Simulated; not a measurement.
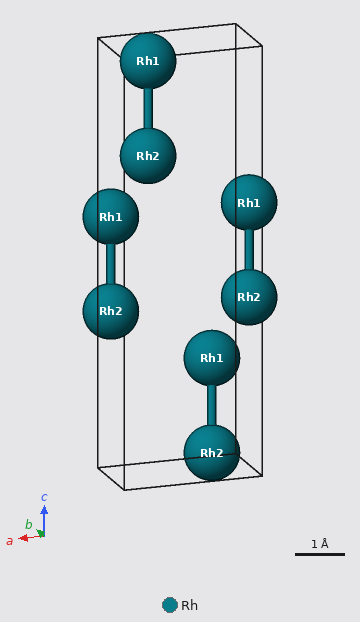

**Figure 1.** The structure as given in the input (ball-and-stick view of the cell 3 times as large as that of the calculation, set on its symmetry axes, seen at an oblique angle; atoms are numbered from 1 in the order of the input).

**Run report: Rh, single-point calculation**

System: Rh (2 atoms in the cell).
Method: DFT, PBE, all-electron LAPW.

The structure was built on a prototype by a generator; it need not be a known phase.

## The input
```yaml
crystal:
  lattice:
    - [0.0, 2.599334149, 2.599334149]
    - [2.599334149, 0.0, 2.599334149]
    - [2.599334149, 2.599334149, 0.0]
  atoms:
    - { symbol: Rh, position: [-0.17, -0.11, -0.11] }
    - { symbol: Rh, position: [0.17, 0.11, 0.11] }
kpoints:
  mp_grid: { grid: [10, 10, 10] }
scf:
  occupations: { method: fermi_dirac, width: 0.3 }
  n_extra_bands: 0
  max_iter: 100
hamiltonian:
  xc: pbe
  pseudopotentials: { kind: all_electron, lapw: { basis_error: 0.001 } }
output:
  forces: true
  stress: true
  eigenvalues: true
  populations: true
```

Launched with:
```bash
dft run input.yaml --threads 1 --pin off --max-ram 2048MiB --backend cpu --events-out ev --progress --plain --runs-dir out
```

## The program's output
```
Error: inconsistent input (scf.n_extra_bands, scf.occupations.method): n_bands = 35 leaves no empty band above the 35 bands per channel that the deck's 70 electrons occupy, and the occupations search for the Fermi level (a smearing at a finite width, or tetrahedra): a level found among occupied bands alone can fill a metal as an insulator; raise scf.n_extra_bands until at least 36 bands are solved (omitted, it auto-derives to 44) (see scf.n_extra_bands in the input reference)
```

## What the run reported

```json
{"quantity": "outcome", "value": "refused by the program"}
{"quantity": "space group (tolerance 0.01 Å)", "value": "R-3m (166)"}
{"quantity": "hardware", "value": "1 thread of Arm Neoverse V1, 24 GiB of memory available, shared host"}
```

The input was spoiled on purpose: too few bands (`scf.n_extra_bands` and `scf.occupations`). Smearing needs empty bands above the Fermi level. The program refused the input: “inconsistent input (scf.n_extra_bands, scf.occupations.method): n_bands = 35 leaves no empty band above the 35 bands per channel that the deck's 70 electrons occupy, and the occupations search for the Fermi level (a smearing at a finite width, or tetrahedra): a level found among occupied bands alone can fill a metal as an insulator …”

Time and hardware: the run behind this (2 atoms in its input) lasted 0.22 s of wall time on one thread of Arm Neoverse V1. The machine was shared, so the time is rough. The program was a development build.
